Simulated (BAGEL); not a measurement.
# HF/6-31G(d) (density fitting with qzvpp-jkfit, spherical functions) run of BCNClOF (SMILES O=C=NB(F)Cl)

What is the vertical singlet–triplet gap of BCNClOF at HF/6-31G* (density fitting with qzvpp-jkfit, spherical functions)? 

The results are computed with BAGEL 1.2.2.

## 1. The system as given

BCNClOF: 6 atoms, total charge 0, spin state singlet. SMILES: `O=C=NB(F)Cl`. The coordinates come from a PBE0-D4/def2-TZVP relaxation. This is one conformer, not always the lowest.

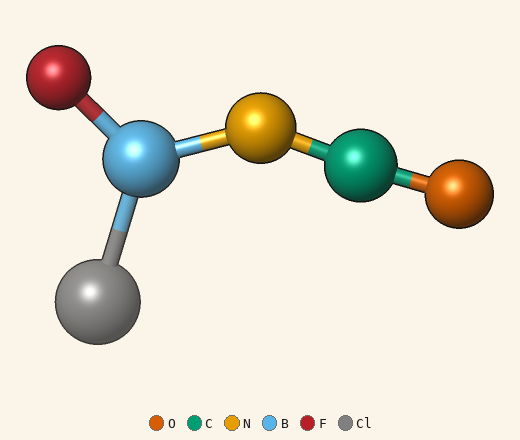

Viewed from a chosen angle; oxygen orange, carbon teal, nitrogen amber, boron blue, fluorine red, chlorine grey.

## 2. A single-point energy at HF/6-31G(d) (density fitting with qzvpp-jkfit, spherical functions)

hf.json reads:

```json
{ "bagel" : [

{
  "title" : "molecule",
  "basis" : "6-31gs.json",
  "df_basis" : "qzvpp-jkfit",
  "angstrom" : true,
  "geometry" : [
    { "atom" : "O", "xyz" : [   -1.302300,   -2.201900,    0.522300 ] },
    { "atom" : "C", "xyz" : [   -0.638500,   -1.256000,    0.487600 ] },
    { "atom" : "N", "xyz" : [    0.081500,   -0.292400,    0.538600 ] },
    { "atom" : "B", "xyz" : [    0.530100,    0.836400,   -0.179100 ] },
    { "atom" : "F", "xyz" : [    1.398800,    1.646900,    0.382500 ] },
    { "atom" : "Cl", "xyz" : [   -0.027600,    1.203000,   -1.798000 ] }
  ]
},
{
  "title" : "hf"
},
{
  "title" : "print",
  "file" : "orbitals.molden",
  "orbitals" : true
}

]}
```

The basis set 6-31G* is read from a file made from the Basis Set Exchange's data (not shown).

Run with:

```sh
BAGEL_NUM_THREADS=1 BAGEL hf.json > hf.out
```

Log:

```text
* using 1 threads per process

  ===============================================================
  ===============================================================

  *** Geometry ***

  { "atom" : "O", "xyz" : [     -2.460990,     -4.160988,      0.987004 ] },
  { "atom" : "C", "xyz" : [     -1.206590,     -2.373496,      0.921430 ] },
  { "atom" : "N", "xyz" : [      0.154013,     -0.552556,      1.017806 ] },
  { "atom" : "B", "xyz" : [      1.001744,      1.580567,     -0.338450 ] },
  { "atom" : "F", "xyz" : [      2.643349,      3.112190,      0.722820 ] },
  { "atom" : "Cl", "xyz" : [     -0.052156,      2.273341,     -3.397728 ] },

  Number of auxiliary basis functions:      509

  Since a DF basis is specified, we compute 2- and 3-index integrals:
    o Being stored without compression. Storage requirement is 0.032 GB

  Number of basis functions:       88
  Number of electrons      :       52

    * METHOD: MOLECULE                             0.25

  *** RHF ***

  === Nuclear Repulsion ===
   238.3272797737

      * DIIS with orbital gradients will be used.

  === RHF iteration (6-31gs.json) ===
      0       -750.70320362          0.02084900           0.09
      1       -750.85404721          0.01416307           0.08
      2       -750.93973947          0.00173203           0.08
      3       -750.94107353          0.00097758           0.08
      4       -750.94157854          0.00013226           0.07
      5       -750.94159085          0.00004654           0.07
      6       -750.94159267          0.00001550           0.07
      7       -750.94159295          0.00000448           0.07
      8       -750.94159296          0.00000161           0.08
      9       -750.94159297          0.00000068           0.07
     10       -750.94159297          0.00000035           0.07
     11       -750.94159297          0.00000010           0.07
     12       -750.94159297          0.00000003           0.07
     13       -750.94159297          0.00000002           0.07
     14       -750.94159297          0.00000001           0.07
    * SCF iteration converged.

    * Permanent dipole moment:
           (    0.011974,     0.032905,    -0.022982) a.u.

    * METHOD: HF                                   1.31

    * METHOD: PRINT                                0.01

  ===============================================================
```

Run time: 1.8 s. Hardware: 1 thread of Intel Xeon 6975P-C (Granite Rapids), shared host; peak memory 0.13 GiB.

## 3. The triplet, same level

input.json reads:

```json
{ "bagel" : [

{
  "title" : "molecule",
  "basis" : "6-31gs.json",
  "df_basis" : "qzvpp-jkfit",
  "angstrom" : true,
  "geometry" : [
    { "atom" : "O", "xyz" : [      -1.302300,      -2.201900,       0.522300 ] },
    { "atom" : "C", "xyz" : [      -0.638500,      -1.256000,       0.487600 ] },
    { "atom" : "N", "xyz" : [       0.081500,      -0.292400,       0.538600 ] },
    { "atom" : "B", "xyz" : [       0.530100,       0.836400,      -0.179100 ] },
    { "atom" : "F", "xyz" : [       1.398800,       1.646900,       0.382500 ] },
    { "atom" : "Cl", "xyz" : [      -0.027600,       1.203000,      -1.798000 ] }
  ]
},

{ "title" : "uhf", "nopen" : 2 },

{ "title" : "print", "file" : "orbitals.molden", "orbitals" : true }

]}
```

The basis set 6-31G* is read from a file made from the Basis Set Exchange's data (not shown).

Run with:

```sh
BAGEL_NUM_THREADS=1 BAGEL input.json > input.out
```

Log:

```text
* using 1 threads per process

  ===============================================================
  ===============================================================

  *** Geometry ***

  { "atom" : "O", "xyz" : [     -2.460990,     -4.160988,      0.987004 ] },
  { "atom" : "C", "xyz" : [     -1.206590,     -2.373496,      0.921430 ] },
  { "atom" : "N", "xyz" : [      0.154013,     -0.552556,      1.017806 ] },
  { "atom" : "B", "xyz" : [      1.001744,      1.580567,     -0.338450 ] },
  { "atom" : "F", "xyz" : [      2.643349,      3.112190,      0.722820 ] },
  { "atom" : "Cl", "xyz" : [     -0.052156,      2.273341,     -3.397728 ] },

  Number of auxiliary basis functions:      509

  Since a DF basis is specified, we compute 2- and 3-index integrals:
    o Being stored without compression. Storage requirement is 0.032 GB

  Number of basis functions:       88
  Number of electrons      :       52

    * METHOD: MOLECULE                             0.27

  *** Open-shell HF ***

  === Nuclear Repulsion ===
   238.3272797737

      * DIIS with orbital gradients will be used.

  === UHF iteration (6-31gs.json) ===
      0       -750.40904567          0.03878194           0.15
      1       -750.55750150          0.02901047           0.17
      2       -750.61919944          0.01948909           0.16
      3       -750.67800368          0.00261724           0.17
      4       -750.68535896          0.00227652           0.16
      5       -750.69140430          0.00184382           0.17
      6       -750.70107175          0.00127724           0.17
      7       -750.70670215          0.00085816           0.15
      8       -750.70657070          0.00107170           0.15
      9       -750.70854195          0.00043766           0.15
     10       -750.70907035          0.00055423           0.15
     11       -750.70954632          0.00016683           0.16
     12       -750.70962747          0.00012032           0.14
     13       -750.70966925          0.00007511           0.15
     14       -750.70968097          0.00004482           0.16
     15       -750.70968859          0.00002026           0.15
     16       -750.70968967          0.00001310           0.15
     17       -750.70969009          0.00000777           0.14
     18       -750.70969021          0.00000430           0.14
     19       -750.70969026          0.00000262           0.15
     20       -750.70969027          0.00000211           0.17
     21       -750.70969028          0.00000157           0.16
     22       -750.70969028          0.00000087           0.15
     23       -750.70969029          0.00000054           0.15
     24       -750.70969029          0.00000035           0.15
     25       -750.70969029          0.00000026           0.15
     26       -750.70969029          0.00000022           0.15
     27       -750.70969029          0.00000021           0.16
     28       -750.70969029          0.00000021           0.15
     29       -750.70969029          0.00000021           0.16
     30       -750.70969029          0.00000021           0.15
     31       -750.70969029          0.00000021           0.15
     32       -750.70969029          0.00000020           0.15
     33       -750.70969029          0.00000021           0.15
     34       -750.70969029          0.00000021           0.15
     35       -750.70969029          0.00000020           0.16
     36       -750.70969029          0.00000020           0.15
     37       -750.70969029          0.00000019           0.15
     38       -750.70969029          0.00000018           0.14
     39       -750.70969029          0.00000016           0.15
     40       -750.70969029          0.00000011           0.15
     41       -750.70969029          0.00000008           0.15
     42       -750.70969029          0.00000007           0.16
     43       -750.70969029          0.00000004           0.17
     44       -750.70969029          0.00000004           0.15
     45       -750.70969029          0.00000003           0.15
     46       -750.70969029          0.00000002           0.15
     47       -750.70969029          0.00000002           0.16
     48       -750.70969029          0.00000002           0.15
     49       -750.70969029          0.00000002           0.15
     50       -750.70969029          0.00000001           0.15
     51       -750.70969029          0.00000001           0.15
     52       -750.70969029          0.00000001           0.15
     53       -750.70969029          0.00000001           0.16
    * SCF iteration converged.

    * S^2 (UHF) is 2.1343

    * Permanent dipole moment:
           (    0.154137,     0.545513,    -0.470176) a.u.

    * METHOD: UHF                                  8.46

    * METHOD: PRINT                                0.01

  ===============================================================
```

Run time: 9 s. Hardware: 1 thread of Intel Xeon 6975P-C (Granite Rapids), shared host; peak memory 0.13 GiB.

## 4. Outcome

At HF/6-31G* (density fitting with qzvpp-jkfit, spherical functions):

| quantity | value |
| --- | --- |
| singlet: total energy | -750.94159 Eh |
| singlet: dipole moment | 0.11 D |
| singlet: HOMO energy | -12.72 eV |
| singlet: LUMO energy | 2.86 eV |
| singlet: HOMO–LUMO gap | 15.58 eV |
| triplet: total energy | -750.70969 Eh |
| triplet: dipole moment | 1.87 D |
| triplet: ⟨S²⟩ | 2.134 |
| vertical energy of the triplet above the singlet | 6.310 eV |

At this shape the triplet lies 6.31 eV (146 kcal/mol) above the singlet. ⟨S²⟩ (triplet) is 2.13 where a pure triplet has 2.00: the reference is spin-contaminated.
